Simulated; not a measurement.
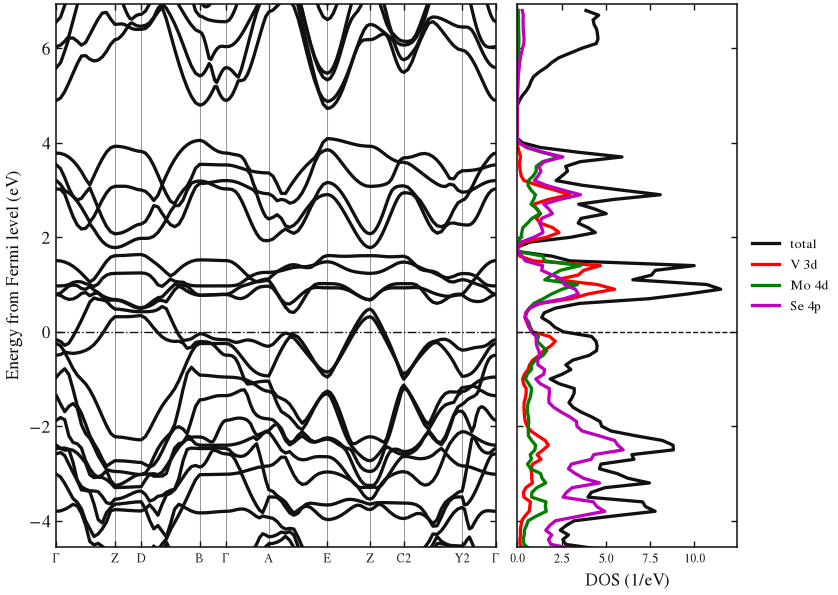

Band structure and density of states. Energies are counted from the Fermi level. The path runs straight from each named point to the next. The partial curves are projected on Löwdin-orthogonalised atomic shells.

This input was run:

```
crystal:
  lattice:
    - [5.7504392864, 0.0, -0.0010958484]
    - [0.0, 3.314764623, 0.0]
    - [-0.0377419346, 0.0, 7.3461930589]
  atoms:
    - { symbol: V, position: [0.0, 0.0, 0.0] }
    - { symbol: Mo, position: [0.5, 0.5, 0.0] }
    - { symbol: Se, position: [0.3238354725, 0.0, 0.7746693277] }
    - { symbol: Se, position: [0.8390128453, 0.5, 0.7787774816] }
    - { symbol: Se, position: [0.1609871547, 0.5, 0.2212225184] }
    - { symbol: Se, position: [0.6761645275, 0.0, 0.2253306723] }
basis:
  ecutwfc: 420
kpoints:
  mp_grid: { grid: [8, 12, 6] }
  band_path:
    path:
      - [0.0, 0.0, 0.0]
      - [0.0, 0.5, 0.0]
      - [0.0, 0.5, 0.5]
      - [0.0, 0.0, 0.5]
      - [0.0, 0.0, 0.0]
      - [-0.5, 0.0, 0.5]
      - [-0.5, 0.5, 0.5]
      - [0.0, 0.5, 0.0]
      - [-0.5, 0.5, 0.0]
      - [-0.5, 0.0, 0.0]
      - [0.0, 0.0, 0.0]
    npoints: 14
hamiltonian:
  xc: pbe
scf:
  occupations: { method: gaussian, width: 0.1 }
  n_extra_bands: 15
output:
  forces: true
  stress: true
  eigenvalues: true
  populations: true
  dos: { projected: true, de: 0.02, nscf_kmesh: { grid: [10, 15, 8] } }
  bader: true
  write_density: true
  write_potential: true
  elf: true
  volumetric_format: npy
```

Launched with:
```bash
dft run input.yaml --threads 1 --pin off --max-ram 2560MiB --backend cpu --events-out ev --progress --plain --runs-dir out
```

Is there a gap at the Fermi level?

A metal: 2 bands cross the Fermi level along this path.

Which levels at D lie nearest to the Fermi level?

At D the nearest levels lie 2.29 eV below and 0.34 eV above the Fermi level.

Where is the centre of the V 3d band?

Over the range shown, the centre of the V 3d weight lies 0.3 eV above the Fermi level, and about 40 % of the shell is filled.

What is the density of states at the Fermi level?

The density of states at the Fermi level isn't well fixed here: it changes fast, and within 0.3 eV it runs from 1.4 to 4.5 per eV and cell.

The run has no spin polarisation, so a magnetic state may lie lower. The structure is an invented one, so it need not be a known or stable phase.

Time and hardware: the PBE single point behind this (6 atoms in its input) took 2.6 min of wall time on one thread of Intel Xeon 6975P-C (Granite Rapids), with a peak memory of 1.9 GiB. The host was shared, so the time is rough. The program was a development build.
